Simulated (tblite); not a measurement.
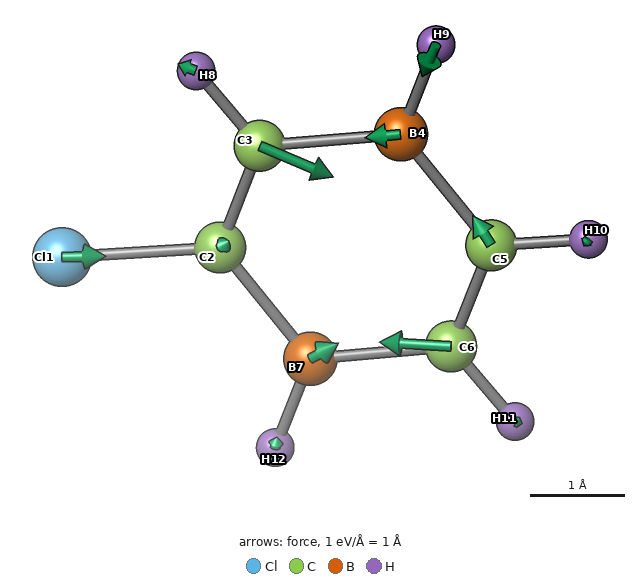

Starting geometry of C₄H₅B₂Cl with the computed forces as green arrows. The picture is a ball-and-stick view, seen at a tilt.

Method: GFN2-xTB geometry optimisation, gas phase (tblite). 

What follows when this structure is relaxed?

It isn't relaxed: the largest force vector, on C3, is 0.88 eV/Å. The final displacements follow the starting forces only in part (cosine between the two patterns 0.71). After 14 geometry steps the energy has fallen by 0.054 eV. The atom that moves furthest after the best rigid fit is Cl1 (0.058 Å). Largest moves by element: Cl 0.058 Å, C 0.032 Å, H 0.028 Å, B 0.016 Å. Near-neighbour distances that change, for instance: C3–B4 1.587 → 1.549 Å, Cl1–C2 1.768 → 1.742 Å, B4–H9 1.190 → 1.171 Å, C2–B7 1.575 → 1.563 Å.

Time and hardware: the GFN2-xTB geometry optimisation behind this (12 atoms in its input) took 0.13 s of wall time on one thread of Arm Neoverse N1, with a peak memory of 0.18 GiB. The host was shared, so the time is rough.
